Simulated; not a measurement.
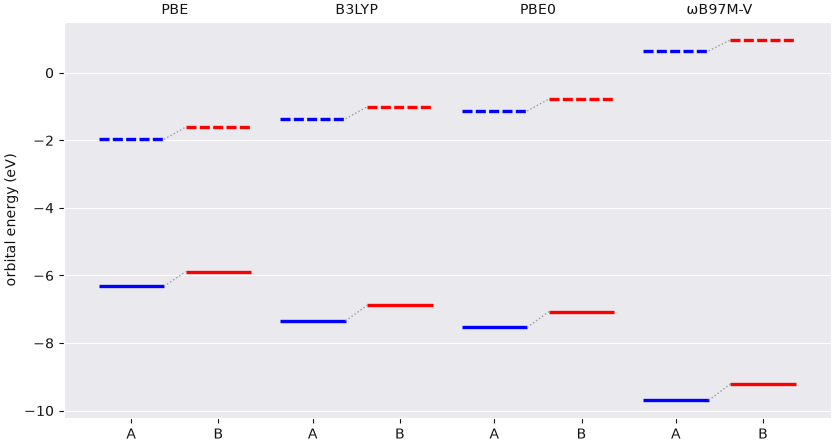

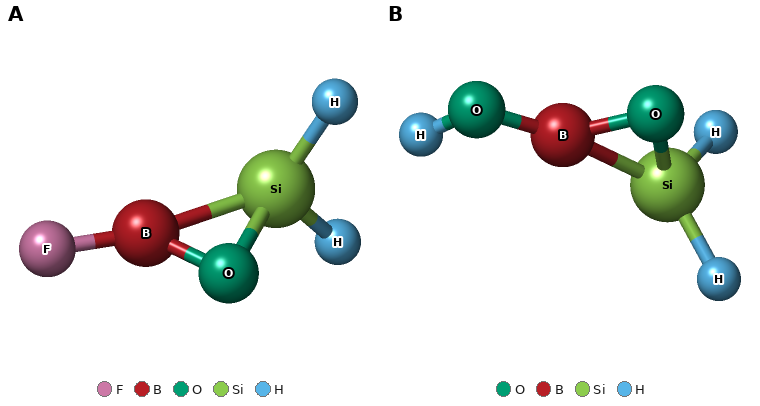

One change: A, BSiH₂OF (SMILES FB1O[SiH2]1), becomes B, BSiH₃O₂ (SMILES OB1O[SiH2]1). F on B is replaced by OH. HOMO (solid) and LUMO (dashed) computed in def2-TZVPP at PBE0-D4/def2-TZVP geometries, both minima by their frequencies, gas phase. Empty levels above zero depend strongly on the basis.

What does the change do to HOMO and LUMO?

Answer. PBE: the HOMO rises by 0.44 eV, the LUMO rises by 0.36 eV, and the separation goes from 4.35 to 4.28 eV. B3LYP: the HOMO rises by 0.46 eV, the LUMO rises by 0.35 eV, and the separation goes from 5.99 to 5.87 eV. PBE0: the HOMO rises by 0.47 eV, the LUMO rises by 0.35 eV, and the separation goes from 6.41 to 6.29 eV. ωB97M-V: the HOMO rises by 0.48 eV, the LUMO rises by 0.33 eV, and the separation goes from 10.34 to 10.18 eV.

Do the functionals agree on the effect?

Answer. They agree on the direction for both levels; the HOMO shift lies between 0.44 and 0.48 eV and the LUMO shift between 0.33 and 0.36 eV, while the separations themselves differ by up to 6.0 eV between functionals.
